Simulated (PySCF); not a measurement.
# C5H7N3O (SMILES COc1nncnc1C): what the fields show

```xyz
16

C    -2.0470   -1.5822    0.1255
O    -1.4086   -0.3154    0.1132
C    -0.0806   -0.3311   -0.0082
N     0.5626   -1.4786   -0.1106
N     1.8703   -1.4754   -0.2296
C     2.4988   -0.3301   -0.2423
N     1.9316    0.8779   -0.1434
C     0.6254    0.9070   -0.0237
C    -0.0833    2.2076    0.0927
H    -1.6865   -2.1839    0.9620
H    -3.1101   -1.3779    0.2296
H    -1.8474   -2.1204   -0.8030
H     3.5739   -0.3587   -0.3412
H    -0.6377    2.2417    1.0290
H     0.6351    3.0208    0.0555
H    -0.8041    2.3077   -0.7170
```

Geometry: GFN2-xTB.

These are results of PySCF, wB97X-D/def2-SVPD, SCF density, gas phase, not measurements.

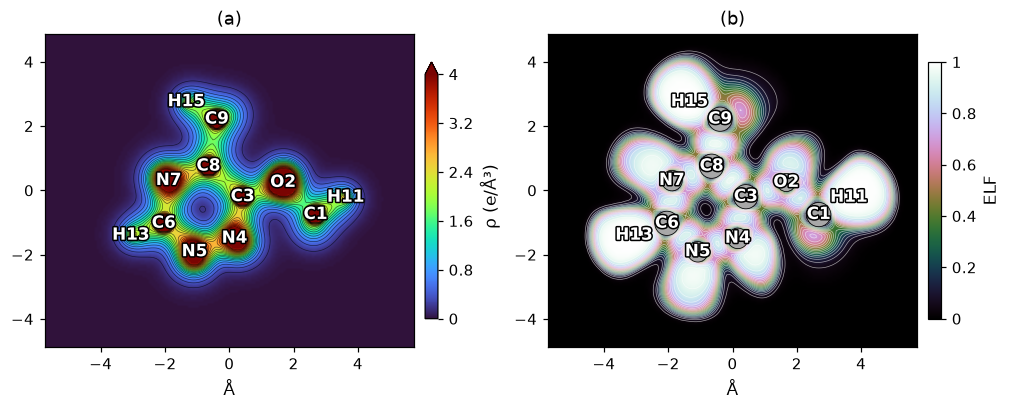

Figure 1. (a) total electron density; (b) electron localisation function on the plane of atoms C3, N4 and N5. Grey discs cover the atomic cores in the ELF map.

### Read the bonding off the picture.

Atoms in the plane: C, O, N and H.
C–N (1.31 Å): the density is about 2.6 e/Å³ at the midpoint; the ELF peaks at about 0.90 between the atoms; a covalent bond.
N–N (1.31 Å): ρ is about 2.7 e/Å³ halfway; the ELF peaks at about 0.90 between the atoms, as expected for a covalent bond.
C–O (1.33 Å): the density is about 2.5 e/Å³ at the midpoint; the ELF peaks at about 0.90 between the atoms (a shared but strongly polarised pair).
C–C (1.43 Å): ρ at the midpoint is about 2 e/Å³; the ELF peaks at about 0.95 between the atoms; localised, covalent bonding.
C–H (1.08 Å): ρ at the midpoint is about 2.1 e/Å³; the ELF climbs to about 1 towards the hydrogen, as it does in any bond to H: a covalent bond by its length.
The ELF also peaks beside N5, N4, N7 and O2, away from the bonds: lone-pair regions.

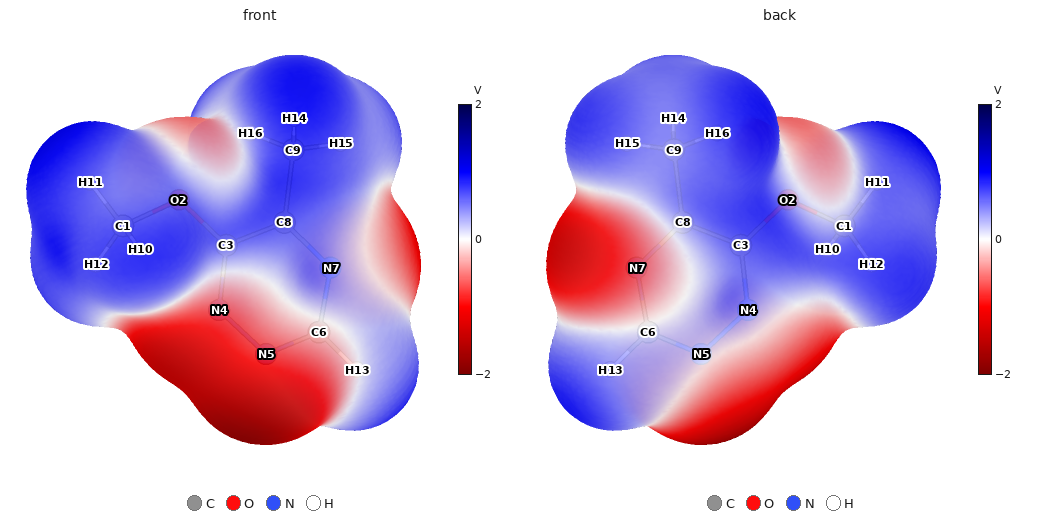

Figure 2. The molecular electrostatic potential painted on the density surface at 0.002 e/bohr³, seen from the front and from behind; the colour scale runs from red (negative) to blue (positive).

### Describe the electrostatic potential map.

The most negative region (about −1.9 V) lies over N5, the most positive (about +1.1 V) over H11. N5 is a likely acceptor of a hydrogen bond.

Cost: the TDDFT wB97X-D/def2-SVPD run behind this (16 atoms in its input) took 3.1 min on one thread of AMD EPYC, with a peak memory of 1 GiB. The host was shared with other jobs, which can slow a run.
